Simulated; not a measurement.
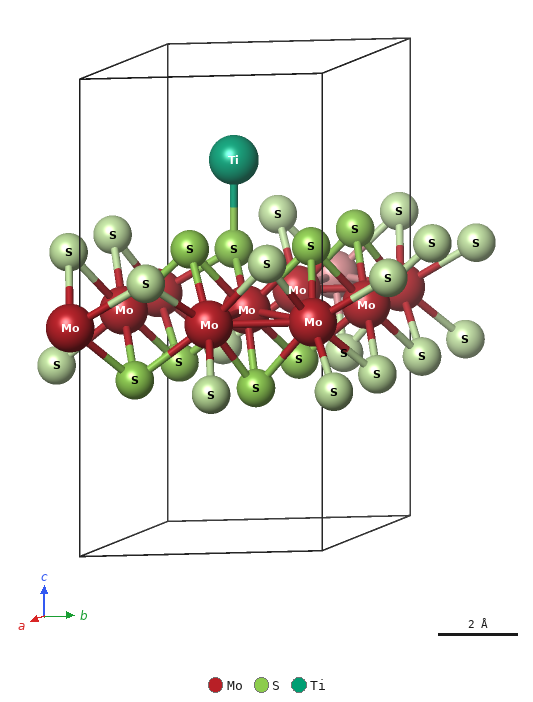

Figure 1. The input geometry (ball-and-stick view of the cell of the calculation, with the vacuum cut short, seen slightly off an axis; neighbours outside the cell are drawn fainter). An atom can appear more than once, as a periodic image. Near neighbours in the periodic cell (some may lie outside the picture): Mo has 2 Mo at 2.69 Å and 6 S at 2.37 to 2.46 Å; Mo has 6 S at 2.38 to 2.47 Å; S has 3 Mo at 2.42 Å and 1 Ti at 2.29 Å; S has 3 Mo at 2.37 to 2.47 Å; Ti has 1 S at 2.29 Å.

Single-point calculation, with input and output: TiMo4S8 (part 1 of 2)

System: TiMo4S8 (slab, 13 atoms in the cell).
Method: DFT PBE+D3(BJ), scalar-relativistic, plane waves, PAW, spin-polarised.

It belongs to a series of runs on one base structure; here: Ti at a top S site, density for the difference. Figures and captions count atoms from 1; the log counts them from 0 in places.

## Input
```yaml
crystal:
  lattice:
    - [6.2726837298, 0.0, 0.0]
    - [-3.1363418649, 5.4323034599, 0.0]
    - [0.0, 0.0, 22.875221793]
  atoms:
    - { symbol: Mo, position: [-0.0237991483, -0.0475982965, 0.4440372613] }
    - { symbol: Mo, position: [-0.0237991483, 0.5237991483, 0.4440372613] }
    - { symbol: Mo, position: [0.5, 0.0, 0.4447739685] }
    - { symbol: Mo, position: [0.5475982965, 0.5237991483, 0.4440372613] }
    - { symbol: S, position: [0.1666666667, 0.3333333333, 0.4991837812] }
    - { symbol: S, position: [0.166813738, 0.833406869, 0.5182061612] }
    - { symbol: S, position: [0.666593131, 0.333186262, 0.5182061612] }
    - { symbol: S, position: [0.666593131, 0.833406869, 0.5182061612] }
    - { symbol: S, position: [0.331173151, 0.168826849, 0.3782030228] }
    - { symbol: S, position: [0.331173151, 0.662346302, 0.3782030228] }
    - { symbol: S, position: [0.837653698, 0.168826849, 0.3782030228] }
    - { symbol: S, position: [0.8333333333, 0.6666666667, 0.3659687049] }
    - { symbol: Ti, position: [0.1666666667, 0.3333333333, 0.5994549596], spin: 1.72 }
basis:
  ecutwfc: 420.0
  fft_grid_basis: typed
kpoints:
  mp_grid: { grid: [6, 6, 1] }
hamiltonian:
  xc: pbe
  dispersion: d3bj
  pseudopotentials: { kind: paw }
scf:
  occupations: { method: gaussian, width: 0.05 }
output:
  forces: true
  eigenvalues: true
  populations: true
  write_density: true
  volumetric_format: npy
  bader: true
efield:
  axis: 3
  dipole_correction: true
  ramp_width: 0.04
magnetization:
  spin_polarized: true
checkpoint:
  read: start.run
  write: ck
  compress: false
  write_wavefunctions: false
  write_every: 100000
```

Hardware: 4 threads of Arm Neoverse V2, 24 GiB of memory available, shared host.

Run as:
```bash
dft run input.yaml --threads 4 --pin off --max-ram 8847MiB --backend cpu --events-out ev --progress --plain --runs-dir out
```

## Log
```
Warning: checkpoint.read: spin seed differs: saved e995cf5c1deb…, current c5ad4d62fdc1…; the loaded state replaces the seed-built initial guess (but the starting_ns of a DFT+U solve that opens without the state's occupation matrices), so the run may converge into the producing seed's basin, or, where the symmetry group that follows from this deck's starting moments and starting_ns does not hold the saved magnetisation, lose that magnetisation at its first build. Where atoms have moved since the state was saved, this difference can also decide whether moments are moved with them. A self-consistent run of this deck without the state starts from its starting moments and, under a DFT+U term, its starting_ns
Engine: dft, aarch64-unknown-linux-gnu
Pseudopotentials: kind: paw
Pseudopotential: Mo, paw, valence charge 14, recommended cutoff 420 eV (normal), Mo.paw
Pseudopotential: S, paw, valence charge 6, recommended cutoff 420 eV (normal), S.paw
Pseudopotential: Ti, paw, valence charge 12, recommended cutoff 420 eV (normal), Ti.paw
Functional definition: PBE
  parameter kappa = 0.804
  parameter beta = 0.06672455060314922
  exchange = pbe_x(kappa = kappa, mu = beta*pi^2/3)
  correlation = pbe_c(beta = beta)
Crystal: 13 atoms, lattice volume = 779.476 Å³
Basis set: ecut = 420 eV, 15293 PW (Γ), exchange–correlation on 90×90×320 points (8 copies of the dense FFT grid, shifted against one another)
Bands: 72, of which v1, the nominal top of the filled ones, is band 58 counted from 1 (57 counted from 0)
Symmetry: 6 space group operations
k-points: 7 of 36 (time reversal used)
Non-local potential: Mo, projectors of the file, l = 0: 3, l = 1: 2, l = 2: 2, l = 3: 1
Non-local potential: S, projectors of the file, l = 0: 2, l = 1: 2, l = 2: 2
Non-local potential: Ti, projectors of the file, l = 0: 3, l = 1: 2, l = 2: 3, l = 3: 1
PAW form: soft (Blöchl's): semilocal exchange-correlation on the pseudo side does not see the compensation charge
PAW one-centre angular grid: Mo, 590 points (default); XC on 64 Gauss nodes
PAW one-centre angular grid: S, 110 points (default); XC on 64 Gauss nodes
PAW one-centre angular grid: Ti, 590 points (default); XC on 64 Gauss nodes
Initial density: read from a saved state, or passed on in memory by an earlier SCF of this step, an earlier step, the calling program or the single point that the run made first
Stability of the state it starts from, as read at its close in the collinear treatment: not read negative (Ritz values of 1 − χ₀K, real part plus size of imaginary part, from 0.83 to 1.1, by its mixing steps under the symmetry group of the SCF that read it); its run was given moments
Starting moments: Σ|m| = 1.72 μB on 1 of 13 sites; this step starts from the density that it was given
Initial wavefunctions: pseudopotential atomic-orbital guess
Functional: x = pbe(κ = 0.804, μ = 0.2195149727645171), c = pbe(β = 0.06672455060314922)
iter 1 solved again at ethr=7.86e-7 eV; its pass at ethr=3.10e-3 eV (dr2=9.12e-4 eV) is discarded
SCF iter   1: F=—  HF=-29549.415296 eV  |F-HF|=—  |Δ(HF+E_count)|=         —  Δρ=1.62e-6 (↑1.62e-6 ↓8.22e-7)  dr2=4.29e-8  dr2_m=4.56e-9  M=2.468 μB ∫|m|=3.063 μB  β_m=1.20  ethr=7.86e-7  p=0.462 e·Å  D=1.07e-1 V/Å  ΔV_dip=-2.45 eV  dr2_dipole=1.40e-9  V_vac-E_F(+/−)=2.85/5.31 eV  ⟨swp⟩=4.0  Hψ=7969  notcnv=0
efield: sawtooth ramp at fractional position 0.9800 (handed on by an earlier solve), width 0.0400; the density the first Hamiltonian is built on has a dipole p = 0.462 e·Å; the dipole correction subtracts the counter field D = 1.07e-1 V/Å, which shifts the + side's vacuum level by -2.45 eV against the − side's; the planar-averaged density in the ramp window peaks in size at 1.8e-6 e/Å³
eigensolver tolerance schedule: the retry pair's looser diagonalisation over-reported the residual by 21254.23 of it (diagonalisation noise at an unbounded share of the residual, at the tolerance the schedule requests for it); recorded, not acted on — ethr = c·dr2/N_el stays at c = 1.0e-1
preconditioner: auto → Resta (q_TF=auto, 1.986 Å⁻¹)  ε∞=3.7  [insulator: Δε(μ)=0.048 eV  Ē_g=7.027 eV  σ=0.050 eV  W_gap=0.50  n_scr=80 (ndim 8)  ℏωp=11.6 eV  f_vac=0.653  D(μ)=9.08/eV (n_scr^D=52)  ε∞_Penn≈3.7  vacuum switching on, ρ_ref=3.6e-3 e/Å³]
spin=Collinear: Resta preconditioning applied to the charge; magnetization (m = ρ↑ − ρ↓) channel mixes plain (no charge-response kernel on spin).
SCF iter   2: F=—  HF=-29549.415090 eV  |F-HF|=—  |Δ(HF+E_count)|=   2.06e-4  Δρ=2.27e-6 (↑2.27e-6 ↓7.23e-7)  dr2=1.11e-7  dr2_m=1.26e-8  M=2.468 μB ∫|m|=3.063 μB  β_m=1.20  ethr=3.70e-11  p=0.462 e·Å  D=1.07e-1 V/Å  ΔV_dip=-2.45 eV  dr2_dipole=1.52e-8  V_vac-E_F(+/−)=2.85/5.31 eV  ⟨swp⟩=13.3  Hψ=5462  notcnv=0  κ⁻¹=1.0e0(r=1)
density mixer auto → broyden: gapped, with many states about μ (density of states about μ 1.07 of a free-electron gas's, 80 screened modes)
SCF iter   3: F=-29549.415090 eV  HF=-29549.415090 eV  |F-HF|=2.78e-9  |Δ(HF+E_count)|=   2.28e-9  Δρ=8.01e-7 (↑8.01e-7 ↓4.14e-7)  dr2=7.20e-9  dr2_m=9.91e-10  M=2.468 μB ∫|m|=3.063 μB  ethr=3.70e-11  p=0.462 e·Å  D=1.07e-1 V/Å  ΔV_dip=-2.45 eV  dr2_dipole=3.27e-10  V_vac-E_F(+/−)=2.85/5.31 eV  ⟨swp⟩=2.0  Hψ=2817  notcnv=0
SCF 1 converged in 3 iterations: F = -29549.415090 eV  dr2 = 7.20e-9
  greatest PAW one-centre occupation: 0.999 electrons in one spin orbital (limit 2), on the Ti atom at site 12 (counted from 0), in its partial waves of l = 0
Symmetry: 3 space group operations
k-points: 8 of 36 (time reversal used)
Initial wavefunctions: those read from a saved state, or passed on in memory by an earlier step or the calling program
iter 1 solved again at ethr=6.21e-12 eV; its pass at ethr=8.62e-7 eV (dr2=7.21e-9 eV) is discarded
SCF iter   1: F=—  HF=-29549.415090 eV  |F-HF|=—  |Δ(HF+E_count)|=         —  Δρ=8.00e-7 (↑8.00e-7 ↓4.14e-7)  dr2=7.21e-9  dr2_m=9.91e-10  M=2.468 μB ∫|m|=3.063 μB  ethr=6.21e-12  p=0.462 e·Å  D=1.07e-1 V/Å  ΔV_dip=-2.45 eV  dr2_dipole=3.44e-10  V_vac-E_F(+/−)=2.85/5.31 eV  ⟨swp⟩=1.0  Hψ=5768  notcnv=0
efield: sawtooth ramp at fractional position 0.9800 (kept from the solve that this one continues, or follows in the run), width 0.0400; the density the first Hamiltonian is built on has a dipole p = 0.462 e·Å; the dipole correction subtracts the counter field D = 1.07e-1 V/Å, which shifts the + side's vacuum level by -2.45 eV against the − side's; the planar-averaged density in the ramp window peaks in size at 1.8e-6 e/Å³
spin=Collinear: Resta preconditioning applied to the charge; magnetization (m = ρ↑ − ρ↓) channel mixes plain (no charge-response kernel on spin).
SCF iter   2: F=—  HF=-29549.653594 eV  |F-HF|=—  |Δ(HF+E_count)|=   2.39e-1  Δρ=1.44e-2 (↑1.44e-2 ↓3.41e-3)  dr2=9.21e0  dr2_m=3.59e-1  M=3.873 μB ∫|m|=3.931 μB  ethr=8.62e-7  p=0.548 e·Å  D=1.27e-1 V/Å  ΔV_dip=-2.91 eV  dr2_dipole=1.83e0  V_vac-E_F(+/−)=2.70/5.61 eV  ⟨swp⟩=1.5  Hψ=5848  notcnv=0
preconditioner: auto → LDOS  [metal: Δε(μ)=0.020 eV  Ē_g=6.903 eV  σ=0.050 eV  W_gap=0.22  n_scr=80 (ndim 8)  ℏωp=11.6 eV  f_vac=0.652  D(μ)=11.52/eV (n_scr^D=64)]
spin=Collinear: LDOS preconditioning applied to the charge; magnetization (m = ρ↑ − ρ↓) channel mixes plain (no charge-response kernel on spin).
SCF iter   3: F=—  HF=-29549.430020 eV  |F-HF|=—  |Δ(HF+E_count)|=   2.24e-1  Δρ=5.74e-4 (↑5.74e-4 ↓3.12e-4)  dr2=2.55e-2  dr2_m=4.01e-4  M=2.500 μB ∫|m|=3.043 μB  ethr=8.62e-7  p=0.471 e·Å  D=1.09e-1 V/Å  ΔV_dip=-2.50 eV  dr2_dipole=5.10e-3  V_vac-E_F(+/−)=2.86/5.36 eV  ⟨swp⟩=1.0  Hψ=4211  notcnv=0
SCF iter   4: F=—  HF=-29549.465347 eV  |F-HF|=—  |Δ(HF+E_count)|=   3.53e-2  Δρ=3.65e-4 (↑3.65e-4 ↓1.97e-4)  dr2=2.97e-4  dr2_m=4.98e-4  M=2.605 μB ∫|m|=2.994 μB  ethr=8.62e-7  p=0.466 e·Å  D=1.08e-1 V/Å  ΔV_dip=-2.48 eV  dr2_dipole=1.66e-6  V_vac-E_F(+/−)=2.84/5.32 eV  ⟨swp⟩=1.0  Hψ=4385  notcnv=0
this SCF's setup event announced max_iter 4: a cap that the engine derives, which gives way to 197 iterations because this look along open shells stands lower than the state that it set out from. From here on the SCF can send more iterations than it announced.
SCF iter   5: F=—  HF=-29549.489317 eV  |F-HF|=—  |Δ(HF+E_count)|=   2.40e-2  Δρ=1.83e-4 (↑1.83e-4 ↓9.11e-5)  dr2=3.35e-4  dr2_m=3.45e-5  M=2.654 μB ∫|m|=2.991 μB  ethr=7.61e-7  p=0.470 e·Å  D=1.09e-1 V/Å  ΔV_dip=-2.50 eV  dr2_dipole=5.04e-5  V_vac-E_F(+/−)=2.83/5.33 eV  ⟨swp⟩=1.0  Hψ=4205  notcnv=0
SCF iter   6: F=—  HF=-29549.490697 eV  |F-HF|=—  |Δ(HF+E_count)|=   1.38e-3  Δρ=1.15e-4 (↑1.15e-4 ↓4.81e-5)  dr2=1.35e-4  dr2_m=2.28e-5  M=2.654 μB ∫|m|=2.990 μB  ethr=4.37e-7  p=0.469 e·Å  D=1.09e-1 V/Å  ΔV_dip=-2.49 eV  dr2_dipole=5.11e-6  V_vac-E_F(+/−)=2.84/5.32 eV  ⟨swp⟩=1.1  Hψ=3366  notcnv=0
SCF iter   7: F=—  HF=-29549.490992 eV  |F-HF|=—  |Δ(HF+E_count)|=   2.95e-4  Δρ=3.15e-5 (↑3.15e-5 ↓1.70e-5)  dr2=4.48e-5  dr2_m=1.97e-6  M=2.655 μB ∫|m|=2.988 μB  ethr=1.69e-7  p=0.467 e·Å  D=1.08e-1 V/Å  ΔV_dip=-2.48 eV  dr2_dipole=1.02e-6  V_vac-E_F(+/−)=2.84/5.33 eV  ⟨swp⟩=1.0  Hψ=3325  notcnv=0
SCF iter   8: F=—  HF=-29549.491018 eV  |F-HF|=—  |Δ(HF+E_count)|=   2.63e-5  Δρ=1.57e-5 (↑1.57e-5 ↓4.47e-6)  dr2=8.23e-6  dr2_m=3.94e-7  M=2.656 μB ∫|m|=2.989 μB  ethr=4.14e-8  p=0.469 e·Å  D=1.09e-1 V/Å  ΔV_dip=-2.49 eV  dr2_dipole=1.12e-6  V_vac-E_F(+/−)=2.84/5.32 eV  ⟨swp⟩=1.0  Hψ=3218  notcnv=0
SCF iter   9: F=—  HF=-29549.491019 eV  |F-HF|=—  |Δ(HF+E_count)|=   1.36e-6  Δρ=2.61e-6 (↑2.61e-6 ↓1.64e-6)  dr2=2.37e-7  dr2_m=1.07e-8  M=2.656 μB ∫|m|=2.989 μB  ethr=7.85e-9  p=0.469 e·Å  D=1.09e-1 V/Å  ΔV_dip=-2.49 eV  dr2_dipole=7.10e-9  V_vac-E_F(+/−)=2.84/5.33 eV  ⟨swp⟩=1.0  Hψ=2941  notcnv=0
SCF iter  10: F=-29549.491019 eV  HF=-29549.491019 eV  |F-HF|=3.40e-9  |Δ(HF+E_count)|=   1.79e-7  Δρ=7.30e-7 (↑7.30e-7 ↓5.53e-7)  dr2=7.01e-9  dr2_m=1.47e-9  M=2.656 μB ∫|m|=2.989 μB  ethr=8.62e-11  p=0.469 e·Å  D=1.09e-1 V/Å  ΔV_dip=-2.49 eV  dr2_dipole=1.41e-10  V_vac-E_F(+/−)=2.84/5.33 eV  ⟨swp⟩=1.1  Hψ=3273  notcnv=0
SCF iter  11: F=-29549.491019 eV  HF=-29549.491019 eV  |F-HF|=3.07e-9  |Δ(HF+E_count)|=  3.17e-10  Δρ=7.22e-7 (↑7.22e-7 ↓5.49e-7)  dr2=6.57e-9  dr2_m=1.47e-9  M=2.656 μB ∫|m|=2.989 μB  ethr=6.04e-12  p=0.469 e·Å  D=1.09e-1 V/Å  ΔV_dip=-2.49 eV  dr2_dipole=1.41e-10  V_vac-E_F(+/−)=2.84/5.33 eV  ⟨swp⟩=1.1  Hψ=4188  notcnv=0
SCF 2 converged in 11 iterations: F = -29549.491019 eV  dr2 = 6.57e-9
iter 1 solved again at ethr=5.56e-12 eV; its pass at ethr=3.10e-3 eV (dr2=6.45e-9 eV) is discarded
SCF iter   1: F=—  HF=-29549.491019 eV  |F-HF|=—  |Δ(HF+E_count)|=         —  Δρ=7.23e-7 (↑7.23e-7 ↓5.48e-7)  dr2=6.58e-9  dr2_m=1.47e-9  M=2.656 μB ∫|m|=2.989 μB  β_m=1.20  ethr=5.56e-12  p=0.469 e·Å  D=1.09e-1 V/Å  ΔV_dip=-2.49 eV  dr2_dipole=1.44e-10  V_vac-E_F(+/−)=2.84/5.33 eV  ⟨swp⟩=6.1  Hψ=4900  notcnv=0
efield: sawtooth ramp at fractional position 0.9800 (kept from the solve that this one continues, or follows in the run), width 0.0400; the density the first Hamiltonian is built on has a dipole p = 0.469 e·Å; the dipole correction subtracts the counter field D = 1.09e-1 V/Å, which shifts the + side's vacuum level by -2.49 eV against the − side's; the planar-averaged density in the ramp window peaks in size at 1.8e-6 e/Å³
preconditioner: auto → LDOS  [metal: Δε(μ)=0.044 eV  Ē_g=7.001 eV  σ=0.050 eV  W_gap=0.42  n_scr=80 (ndim 8)  ℏωp=11.6 eV  f_vac=0.652  D(μ)=8.25/eV (n_scr^D=40)]
spin=Collinear: LDOS preconditioning applied to the charge; magnetization (m = ρ↑ − ρ↓) channel mixes plain (no charge-response kernel on spin).
SCF iter   2: F=-29549.491019 eV  HF=-29549.491019 eV  |F-HF|=1.44e-9  |Δ(HF+E_count)|=   1.64e-9  Δρ=6.92e-7 (↑6.92e-7 ↓2.82e-7)  dr2=5.86e-9  dr2_m=5.84e-10  M=2.656 μB ∫|m|=2.989 μB  ethr=5.56e-12  p=0.469 e·Å  D=1.09e-1 V/Å  ΔV_dip=-2.49 eV  dr2_dipole=3.42e-10  V_vac-E_F(+/−)=2.84/5.33 eV  ⟨swp⟩=9.1  Hψ=3758  notcnv=0
SCF 3 converged in 2 iterations: F = -29549.491019 eV  dr2 = 5.86e-9
iter 1 solved again at ethr=5.05e-12 eV; its pass at ethr=8.62e-7 eV (dr2=5.86e-9 eV) is discarded
```

Time and hardware: the PBE+D3(BJ) single point behind this (13 atoms in its input) took 6.6 min of wall time on 4 threads of Arm Neoverse V2. The machine was shared, and the program was a development build.
